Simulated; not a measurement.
Molecular dynamics of C2H8SZn (part 1 of 4)

C2H8SZn, computed with RKS PBE/def2-SVP.

It belongs to a series of runs on one base structure; here: dynamics from the highest image of the converged band. Figures and captions count atoms from 1; the log counts them from 0 in places.

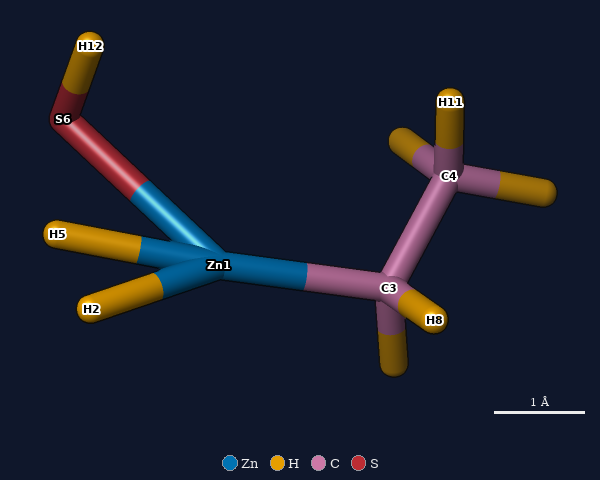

Fig. 1: The input geometry (stick view, seen at a tilt; atoms are numbered from 1 in the order of the input). Sticks mark near contacts. Bond lengths as drawn: C–C 1.53 Å, C–H 1.11 Å, C–Zn 1.96 Å, H–S 1.36 Å, H–Zn 1.74 to 1.87 Å and S–Zn 2.54 Å.

## Input file
```yaml
crystal:
  periodic: [false, false, false]
  atoms:
    - { symbol: Zn, position_ang: [-0.079872, -1.135389, -0.056335] }
    - { symbol: H, position_ang: [-0.321052, -2.820227, 0.314177] }
    - { symbol: C, position_ang: [1.094485, 0.316623, -0.659316] }
    - { symbol: C, position_ang: [0.606054, 1.705525, -0.233662] }
    - { symbol: H, position_ang: [-1.324378, -2.41004, 0.49587] }
    - { symbol: S, position_ang: [-2.520947, -1.22819, 0.623286] }
    - { symbol: H, position_ang: [1.150399, 0.236842, -1.767416] }
    - { symbol: H, position_ang: [2.121854, 0.115993, -0.287533] }
    - { symbol: H, position_ang: [-0.433063, 1.905361, -0.568691] }
    - { symbol: H, position_ang: [1.244094, 2.515671, -0.651587] }
    - { symbol: H, position_ang: [0.614031, 1.830994, 0.869365] }
    - { symbol: H, position_ang: [-2.151603, -1.032962, 1.921941] }
basis:
  gaussian: { orbitals: def2-SVP }
hamiltonian:
  xc: pbe
md:
  timestep: 0.5
  n_steps: 200
  ensemble: nve
  temperature: 100.0
  initial_velocities: maxwell_boltzmann
  seed: 11109
```

Run on 2 threads of Intel Xeon (Emerald Rapids), 16 GiB of memory available, shared host.

Run as:
```bash
dft run input.yaml --threads 2 --pin off --max-ram 3072MiB --backend cpu --events-out ev --progress --plain --runs-dir out
```

## The program's output
```
Engine: dft, x86_64-unknown-linux-gnu
Functional definition: PBE
  parameter kappa = 0.804
  parameter beta = 0.06672455060314922
  exchange = pbe_x(kappa = kappa, mu = beta*pi^2/3)
  correlation = pbe_c(beta = beta)
1343 factors; their error is unknown
mean field evaluation 1: about -61417.2653 eV, gradient 8.1e1 eV
mean field evaluation 2: about -61368.3873 eV, gradient 1.5e2 eV
mean field evaluation 4: about -61430.6466 eV, gradient 1.6e1 eV
mean field evaluation 8: about -61431.2751 eV, gradient 9.8e-2 eV
mean field evaluation 16: about -61431.2070 eV, gradient 1.4e-4 eV
mean field -61431.20701401 eV, -2257.5552181973 hartree, gradient 2.5e-5 eV, S^2 0.000000; 0 other end points of the search recorded, 0 dependent functions left out
the calculation of the forces begins
reference -61431.20705706 eV, -2257.5552197794 hartree; 33, 33 occupied and 84, 84 virtual orbitals, 1343 factors
md step     0: t =     0.00 fs  T =   100.0 K  F+E_penalty+E_count = -61431.20701401 eV  E_kin = 0.129260 eV  conserved = -61431.07775401 eV  (29 SCF iters)
these checks for a lower state are left out or cut short: starts, cluster_reference, orbital_swaps, neighbouring_geometries, increment
1343 factors; their error is unknown
mean field -61431.20370494 eV, -2257.5550965910 hartree, gradient 2.1e-5 eV, S^2 0.000000; 0 other end points of the search recorded, 0 dependent functions left out
the calculation of the forces begins
reference -61431.20374797 eV, -2257.5550981723 hartree; 33, 33 occupied and 84, 84 virtual orbitals, 1343 factors
md step     1: t =     0.50 fs  T =    97.5 K  F+E_penalty+E_count = -61431.20370494 eV  E_kin = 0.126006 eV  conserved = -61431.07769928 eV  (32 SCF iters)
[... from here on the SCF iterations and repeated set-up lines of each step are left out, up to the last step ...]
md step     2: t =     1.00 fs  T =    90.6 K  F+E_penalty+E_count = -61431.19462791 eV  E_kin = 0.117067 eV  conserved = -61431.07756137 eV  (32 SCF iters)
md step     3: t =     1.50 fs  T =    80.9 K  F+E_penalty+E_count = -61431.18193281 eV  E_kin = 0.104555 eV  conserved = -61431.07737828 eV  (32 SCF iters)
md step     4: t =     2.00 fs  T =    70.6 K  F+E_penalty+E_count = -61431.16848405 eV  E_kin = 0.091284 eV  conserved = -61431.07720029 eV  (32 SCF iters)
md step     5: t =     2.50 fs  T =    61.9 K  F+E_penalty+E_count = -61431.15707086 eV  E_kin = 0.079996 eV  conserved = -61431.07707517 eV  (32 SCF iters)
md step     6: t =     3.00 fs  T =    56.2 K  F+E_penalty+E_count = -61431.14965938 eV  E_kin = 0.072627 eV  conserved = -61431.07703277 eV  (32 SCF iters)
md step     7: t =     3.50 fs  T =    54.0 K  F+E_penalty+E_count = -61431.14692399 eV  E_kin = 0.069848 eV  conserved = -61431.07707584 eV  (24 SCF iters)
md step     8: t =     4.00 fs  T =    54.9 K  F+E_penalty+E_count = -61431.14819837 eV  E_kin = 0.071017 eV  conserved = -61431.07718140 eV  (32 SCF iters)
md step     9: t =     4.50 fs  T =    57.6 K  F+E_penalty+E_count = -61431.15182629 eV  E_kin = 0.074514 eV  conserved = -61431.07731180 eV  (32 SCF iters)
md step    10: t =     5.00 fs  T =    60.6 K  F+E_penalty+E_count = -61431.15574772 eV  E_kin = 0.078319 eV  conserved = -61431.07742870 eV  (32 SCF iters)
md step    11: t =     5.50 fs  T =    62.4 K  F+E_penalty+E_count = -61431.15810525 eV  E_kin = 0.080601 eV  conserved = -61431.07750391 eV  (32 SCF iters)
md step    12: t =     6.00 fs  T =    62.0 K  F+E_penalty+E_count = -61431.15770104 eV  E_kin = 0.080178 eV  conserved = -61431.07752335 eV  (32 SCF iters)
md step    13: t =     6.50 fs  T =    59.4 K  F+E_penalty+E_count = -61431.15423147 eV  E_kin = 0.076745 eV  conserved = -61431.07748627 eV  (32 SCF iters)
md step    14: t =     7.00 fs  T =    54.9 K  F+E_penalty+E_count = -61431.14830558 eV  E_kin = 0.070903 eV  conserved = -61431.07740228 eV  (32 SCF iters)
md step    15: t =     7.50 fs  T =    49.5 K  F+E_penalty+E_count = -61431.14128837 eV  E_kin = 0.063999 eV  conserved = -61431.07728923 eV  (32 SCF iters)
md step    16: t =     8.00 fs  T =    44.7 K  F+E_penalty+E_count = -61431.13500567 eV  E_kin = 0.057833 eV  conserved = -61431.07717222 eV  (32 SCF iters)
md step    17: t =     8.50 fs  T =    42.0 K  F+E_penalty+E_count = -61431.13133666 eV  E_kin = 0.054257 eV  conserved = -61431.07708006 eV  (32 SCF iters)
md step    18: t =     9.00 fs  T =    42.3 K  F+E_penalty+E_count = -61431.13174508 eV  E_kin = 0.054704 eV  conserved = -61431.07704139 eV  (30 SCF iters)
md step    19: t =     9.50 fs  T =    46.2 K  F+E_penalty+E_count = -61431.13683870 eV  E_kin = 0.059765 eV  conserved = -61431.07707367 eV  (32 SCF iters)
md step    20: t =    10.00 fs  T =    53.3 K  F+E_penalty+E_count = -61431.14610903 eV  E_kin = 0.068935 eV  conserved = -61431.07717421 eV  (32 SCF iters)
md step    21: t =    10.50 fs  T =    62.4 K  F+E_penalty+E_count = -61431.15798964 eV  E_kin = 0.080674 eV  conserved = -61431.07731604 eV  (32 SCF iters)
md step    22: t =    11.00 fs  T =    71.8 K  F+E_penalty+E_count = -61431.17028260 eV  E_kin = 0.092828 eV  conserved = -61431.07745503 eV  (32 SCF iters)
md step    23: t =    11.50 fs  T =    79.9 K  F+E_penalty+E_count = -61431.18084146 eV  E_kin = 0.103295 eV  conserved = -61431.07754616 eV  (32 SCF iters)
md step    24: t =    12.00 fs  T =    85.6 K  F+E_penalty+E_count = -61431.18826163 eV  E_kin = 0.110700 eV  conserved = -61431.07756204 eV  (31 SCF iters)
md step    25: t =    12.50 fs  T =    88.8 K  F+E_penalty+E_count = -61431.19229820 eV  E_kin = 0.114793 eV  conserved = -61431.07750524 eV  (31 SCF iters)
md step    26: t =    13.00 fs  T =    90.1 K  F+E_penalty+E_count = -61431.19383450 eV  E_kin = 0.116429 eV  conserved = -61431.07740516 eV  (31 SCF iters)
md step    27: t =    13.50 fs  T =    90.6 K  F+E_penalty+E_count = -61431.19443140 eV  E_kin = 0.117126 eV  conserved = -61431.07730514 eV  (31 SCF iters)
md step    28: t =    14.00 fs  T =    91.6 K  F+E_penalty+E_count = -61431.19566809 eV  E_kin = 0.118425 eV  conserved = -61431.07724262 eV  (31 SCF iters)
md step    29: t =    14.50 fs  T =    93.9 K  F+E_penalty+E_count = -61431.19857434 eV  E_kin = 0.121342 eV  conserved = -61431.07723266 eV  (31 SCF iters)
md step    30: t =    15.00 fs  T =    97.6 K  F+E_penalty+E_count = -61431.20339229 eV  E_kin = 0.126127 eV  conserved = -61431.07726482 eV  (31 SCF iters)
md step    31: t =    15.50 fs  T =   102.4 K  F+E_penalty+E_count = -61431.20972601 eV  E_kin = 0.132415 eV  conserved = -61431.07731099 eV  (31 SCF iters)
md step    32: t =    16.00 fs  T =   108.0 K  F+E_penalty+E_count = -61431.21695787 eV  E_kin = 0.139617 eV  conserved = -61431.07734073 eV  (31 SCF iters)
md step    33: t =    16.50 fs  T =   114.0 K  F+E_penalty+E_count = -61431.22470509 eV  E_kin = 0.147369 eV  conserved = -61431.07733591 eV  (31 SCF iters)
md step    34: t =    17.00 fs  T =   120.5 K  F+E_penalty+E_count = -61431.23310051 eV  E_kin = 0.155804 eV  conserved = -61431.07729669 eV  (31 SCF iters)
md step    35: t =    17.50 fs  T =   128.1 K  F+E_penalty+E_count = -61431.24278664 eV  E_kin = 0.165545 eV  conserved = -61431.07724156 eV  (31 SCF iters)
md step    36: t =    18.00 fs  T =   137.3 K  F+E_penalty+E_count = -61431.25463367 eV  E_kin = 0.177435 eV  conserved = -61431.07719868 eV  (32 SCF iters)
md step    37: t =    18.50 fs  T =   148.6 K  F+E_penalty+E_count = -61431.26931242 eV  E_kin = 0.192119 eV  conserved = -61431.07719304 eV  (32 SCF iters)
md step    38: t =    19.00 fs  T =   162.2 K  F+E_penalty+E_count = -61431.28691550 eV  E_kin = 0.209681 eV  conserved = -61431.07723492 eV  (30 SCF iters)
md step    39: t =    19.50 fs  T =   177.5 K  F+E_penalty+E_count = -61431.30680273 eV  E_kin = 0.229488 eV  conserved = -61431.07731471 eV  (31 SCF iters)
md step    40: t =    20.00 fs  T =   193.7 K  F+E_penalty+E_count = -61431.32775007 eV  E_kin = 0.250344 eV  conserved = -61431.07740581 eV  (31 SCF iters)
md step    41: t =    20.50 fs  T =   209.6 K  F+E_penalty+E_count = -61431.34835095 eV  E_kin = 0.270874 eV  conserved = -61431.07747735 eV  (32 SCF iters)
md step    42: t =    21.00 fs  T =   224.4 K  F+E_penalty+E_count = -61431.36750203 eV  E_kin = 0.289998 eV  conserved = -61431.07750417 eV  (32 SCF iters)
md step    43: t =    21.50 fs  T =   237.8 K  F+E_penalty+E_count = -61431.38479179 eV  E_kin = 0.307316 eV  conserved = -61431.07747597 eV  (32 SCF iters)
md step    44: t =    22.00 fs  T =   250.1 K  F+E_penalty+E_count = -61431.40065523 eV  E_kin = 0.323253 eV  conserved = -61431.07740211 eV  (32 SCF iters)
md step    45: t =    22.50 fs  T =   262.2 K  F+E_penalty+E_count = -61431.41624915 eV  E_kin = 0.338945 eV  conserved = -61431.07730416 eV  (31 SCF iters)
md step    46: t =    23.00 fs  T =   275.3 K  F+E_penalty+E_count = -61431.43311312 eV  E_kin = 0.355902 eV  conserved = -61431.07721151 eV  (31 SCF iters)
md step    47: t =    23.50 fs  T =   290.5 K  F+E_penalty+E_count = -61431.45270649 eV  E_kin = 0.375552 eV  conserved = -61431.07715486 eV  (31 SCF iters)
md step    48: t =    24.00 fs  T =   308.5 K  F+E_penalty+E_count = -61431.47592365 eV  E_kin = 0.398763 eV  conserved = -61431.07716094 eV  (31 SCF iters)
md step    49: t =    24.50 fs  T =   329.1 K  F+E_penalty+E_count = -61431.50267973 eV  E_kin = 0.425434 eV  conserved = -61431.07724530 eV  (30 SCF iters)
md step    50: t =    25.00 fs  T =   351.5 K  F+E_penalty+E_count = -61431.53168727 eV  E_kin = 0.454285 eV  conserved = -61431.07740236 eV  (31 SCF iters)
md step    51: t =    25.50 fs  T =   373.7 K  F+E_penalty+E_count = -61431.56058356 eV  E_kin = 0.482990 eV  conserved = -61431.07759357 eV  (30 SCF iters)
md step    52: t =    26.00 fs  T =   393.6 K  F+E_penalty+E_count = -61431.58655682 eV  E_kin = 0.508808 eV  conserved = -61431.07774838 eV  (31 SCF iters)
md step    53: t =    26.50 fs  T =   409.8 K  F+E_penalty+E_count = -61431.60743514 eV  E_kin = 0.529647 eV  conserved = -61431.07778768 eV  (31 SCF iters)
md step    54: t =    27.00 fs  T =   421.8 K  F+E_penalty+E_count = -61431.62285182 eV  E_kin = 0.545179 eV  conserved = -61431.07767273 eV  (31 SCF iters)
md step    55: t =    27.50 fs  T =   431.1 K  F+E_penalty+E_count = -61431.63475139 eV  E_kin = 0.557299 eV  conserved = -61431.07745205 eV  (31 SCF iters)
md step    56: t =    28.00 fs  T =   440.5 K  F+E_penalty+E_count = -61431.64659112 eV  E_kin = 0.569340 eV  conserved = -61431.07725153 eV  (31 SCF iters)
md step    57: t =    28.50 fs  T =   452.0 K  F+E_penalty+E_count = -61431.66144960 eV  E_kin = 0.584264 eV  conserved = -61431.07718518 eV  (31 SCF iters)
md step    58: t =    29.00 fs  T =   466.6 K  F+E_penalty+E_count = -61431.68034648 eV  E_kin = 0.603083 eV  conserved = -61431.07726313 eV  (30 SCF iters)
md step    59: t =    29.50 fs  T =   483.3 K  F+E_penalty+E_count = -61431.70209192 eV  E_kin = 0.624698 eV  conserved = -61431.07739438 eV  (32 SCF iters)
md step    60: t =    30.00 fs  T =   500.7 K  F+E_penalty+E_count = -61431.72462214 eV  E_kin = 0.647143 eV  conserved = -61431.07747890 eV  (32 SCF iters)
md step    61: t =    30.50 fs  T =   517.6 K  F+E_penalty+E_count = -61431.74651272 eV  E_kin = 0.669029 eV  conserved = -61431.07748364 eV  (31 SCF iters)
md step    62: t =    31.00 fs  T =   533.9 K  F+E_penalty+E_count = -61431.76754037 eV  E_kin = 0.690098 eV  conserved = -61431.07744267 eV  (32 SCF iters)
md step    63: t =    31.50 fs  T =   549.9 K  F+E_penalty+E_count = -61431.78822323 eV  E_kin = 0.710810 eV  conserved = -61431.07741294 eV  (32 SCF iters)
md step    64: t =    32.00 fs  T =   565.9 K  F+E_penalty+E_count = -61431.80896703 eV  E_kin = 0.731532 eV  conserved = -61431.07743477 eV  (32 SCF iters)
md step    65: t =    32.50 fs  T =   581.7 K  F+E_penalty+E_count = -61431.82942513 eV  E_kin = 0.751909 eV  conserved = -61431.07751646 eV  (32 SCF iters)
md step    66: t =    33.00 fs  T =   596.2 K  F+E_penalty+E_count = -61431.84834149 eV  E_kin = 0.770704 eV  conserved = -61431.07763793 eV  (32 SCF iters)
md step    67: t =    33.50 fs  T =   608.2 K  F+E_penalty+E_count = -61431.86386940 eV  E_kin = 0.786114 eV  conserved = -61431.07775531 eV  (31 SCF iters)
md step    68: t =    34.00 fs  T =   616.2 K  F+E_penalty+E_count = -61431.87427527 eV  E_kin = 0.796467 eV  conserved = -61431.07780856 eV  (31 SCF iters)
md step    69: t =    34.50 fs  T =   619.8 K  F+E_penalty+E_count = -61431.87889979 eV  E_kin = 0.801165 eV  conserved = -61431.07773445 eV  (31 SCF iters)
md step    70: t =    35.00 fs  T =   620.2 K  F+E_penalty+E_count = -61431.87911855 eV  E_kin = 0.801614 eV  conserved = -61431.07750440 eV  (30 SCF iters)
md step    71: t =    35.50 fs  T =   620.1 K  F+E_penalty+E_count = -61431.87869576 eV  E_kin = 0.801515 eV  conserved = -61431.07718040 eV  (31 SCF iters)
md step    72: t =    36.00 fs  T =   623.4 K  F+E_penalty+E_count = -61431.88270742 eV  E_kin = 0.805770 eV  conserved = -61431.07693725 eV  (31 SCF iters)
md step    73: t =    36.50 fs  T =   632.7 K  F+E_penalty+E_count = -61431.89485029 eV  E_kin = 0.817887 eV  conserved = -61431.07696327 eV  (30 SCF iters)
md step    74: t =    37.00 fs  T =   647.8 K  F+E_penalty+E_count = -61431.91465667 eV  E_kin = 0.837367 eV  conserved = -61431.07728984 eV  (30 SCF iters)
md step    75: t =    37.50 fs  T =   664.8 K  F+E_penalty+E_count = -61431.93707544 eV  E_kin = 0.859340 eV  conserved = -61431.07773496 eV  (31 SCF iters)
md step    76: t =    38.00 fs  T =   678.6 K  F+E_penalty+E_count = -61431.95519446 eV  E_kin = 0.877149 eV  conserved = -61431.07804517 eV  (31 SCF iters)
md step    77: t =    38.50 fs  T =   685.4 K  F+E_penalty+E_count = -61431.96405628 eV  E_kin = 0.885975 eV  conserved = -61431.07808161 eV  (32 SCF iters)
md step    78: t =    39.00 fs  T =   684.7 K  F+E_penalty+E_count = -61431.96286986 eV  E_kin = 0.885000 eV  conserved = -61431.07786997 eV  (29 SCF iters)
md step    79: t =    39.50 fs  T =   678.6 K  F+E_penalty+E_count = -61431.95474288 eV  E_kin = 0.877208 eV  conserved = -61431.07753454 eV  (32 SCF iters)
md step    80: t =    40.00 fs  T =   671.2 K  F+E_penalty+E_count = -61431.94481549 eV  E_kin = 0.867601 eV  conserved = -61431.07721479 eV  (32 SCF iters)
md step    81: t =    40.50 fs  T =   666.1 K  F+E_penalty+E_count = -61431.93806162 eV  E_kin = 0.861044 eV  conserved = -61431.07701715 eV  (32 SCF iters)
md step    82: t =    41.00 fs  T =   665.8 K  F+E_penalty+E_count = -61431.93757699 eV  E_kin = 0.860582 eV  conserved = -61431.07699472 eV  (32 SCF iters)
md step    83: t =    41.50 fs  T =   670.4 K  F+E_penalty+E_count = -61431.94372673 eV  E_kin = 0.866589 eV  conserved = -61431.07713751 eV  (32 SCF iters)
md step    84: t =    42.00 fs  T =   678.4 K  F+E_penalty+E_count = -61431.95432250 eV  E_kin = 0.876953 eV  conserved = -61431.07736950 eV  (31 SCF iters)
md step    85: t =    42.50 fs  T =   687.2 K  F+E_penalty+E_count = -61431.96585524 eV  E_kin = 0.888291 eV  conserved = -61431.07756471 eV  (31 SCF iters)
md step    86: t =    43.00 fs  T =   694.6 K  F+E_penalty+E_count = -61431.97545004 eV  E_kin = 0.897841 eV  conserved = -61431.07760866 eV  (32 SCF iters)
md step    87: t =    43.50 fs  T =   700.2 K  F+E_penalty+E_count = -61431.98254740 eV  E_kin = 0.905054 eV  conserved = -61431.07749358 eV  (32 SCF iters)
md step    88: t =    44.00 fs  T =   705.2 K  F+E_penalty+E_count = -61431.98891721 eV  E_kin = 0.911556 eV  conserved = -61431.07736155 eV  (32 SCF iters)
md step    89: t =    44.50 fs  T =   711.1 K  F+E_penalty+E_count = -61431.99651656 eV  E_kin = 0.919127 eV  conserved = -61431.07738987 eV  (32 SCF iters)
md step    90: t =    45.00 fs  T =   717.4 K  F+E_penalty+E_count = -61432.00491047 eV  E_kin = 0.927309 eV  conserved = -61431.07760122 eV  (32 SCF iters)
md step    91: t =    45.50 fs  T =   721.9 K  F+E_penalty+E_count = -61432.01096321 eV  E_kin = 0.933139 eV  conserved = -61431.07782465 eV  (32 SCF iters)
md step    92: t =    46.00 fs  T =   722.2 K  F+E_penalty+E_count = -61432.01132877 eV  E_kin = 0.933461 eV  conserved = -61431.07786758 eV  (32 SCF iters)
md step    93: t =    46.50 fs  T =   717.7 K  F+E_penalty+E_count = -61432.00532274 eV  E_kin = 0.927640 eV  conserved = -61431.07768244 eV  (32 SCF iters)
md step    94: t =    47.00 fs  T =   710.5 K  F+E_penalty+E_count = -61431.99571625 eV  E_kin = 0.918343 eV  conserved = -61431.07737342 eV  (32 SCF iters)
md step    95: t =    47.50 fs  T =   704.1 K  F+E_penalty+E_count = -61431.98723049 eV  E_kin = 0.910132 eV  conserved = -61431.07709871 eV  (32 SCF iters)
md step    96: t =    48.00 fs  T =   701.8 K  F+E_penalty+E_count = -61431.98411665 eV  E_kin = 0.907135 eV  conserved = -61431.07698155 eV  (32 SCF iters)
md step    97: t =    48.50 fs  T =   704.9 K  F+E_penalty+E_count = -61431.98820113 eV  E_kin = 0.911130 eV  conserved = -61431.07707095 eV  (28 SCF iters)
md step    98: t =    49.00 fs  T =   712.3 K  F+E_penalty+E_count = -61431.99807749 eV  E_kin = 0.920740 eV  conserved = -61431.07733754 eV  (31 SCF iters)
md step    99: t =    49.50 fs  T =   720.9 K  F+E_penalty+E_count = -61432.00956607 eV  E_kin = 0.931883 eV  conserved = -61431.07768344 eV  (32 SCF iters)
md step   100: t =    50.00 fs  T =   726.7 K  F+E_penalty+E_count = -61432.01728796 eV  E_kin = 0.939326 eV  conserved = -61431.07796216 eV  (31 SCF iters)
md step   101: t =    50.50 fs  T =   726.4 K  F+E_penalty+E_count = -61432.01698467 eV  E_kin = 0.938959 eV  conserved = -61431.07802584 eV  (32 SCF iters)
md step   102: t =    51.00 fs  T =   719.5 K  F+E_penalty+E_count = -61432.00778541 eV  E_kin = 0.929976 eV  conserved = -61431.07780958 eV  (32 SCF iters)
md step   103: t =    51.50 fs  T =   708.4 K  F+E_penalty+E_count = -61431.99309237 eV  E_kin = 0.915673 eV  conserved = -61431.07741896 eV  (32 SCF iters)
md step   104: t =    52.00 fs  T =   697.6 K  F+E_penalty+E_count = -61431.97887765 eV  E_kin = 0.901774 eV  conserved = -61431.07710391 eV  (32 SCF iters)
```

Timing: the PBE/def2-SVP dynamics run behind this (12 atoms in its input) took 6.5 min of wall time on 2 threads of Intel Xeon Platinum 8559C (Emerald Rapids). The machine was shared with other jobs. The program was a development build.
